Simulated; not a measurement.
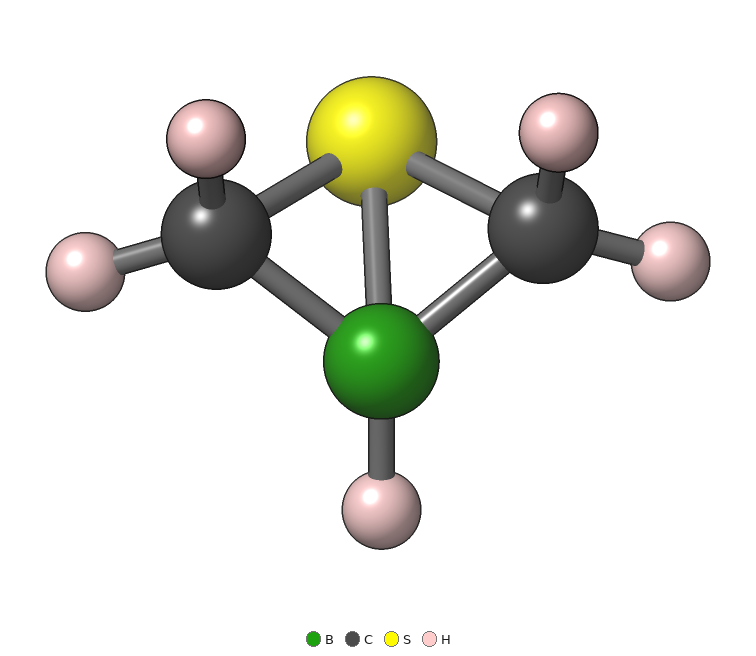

The computed structure is the end point of a PBE-D4/def2-SVP optimisation. No frequency run is at hand to confirm it as a minimum. Properties computed with RKS PBE-D4/def2-SVP.

What does the calculation give?

The species is C2H5BS.
- dipole moment: 1.14 D
- dispersion correction: −17.6 kJ/mol

The run behind this (9 atoms in its input) took 29 s on 2 threads of Arm Neoverse V2. The host was shared, and the program was a development build.
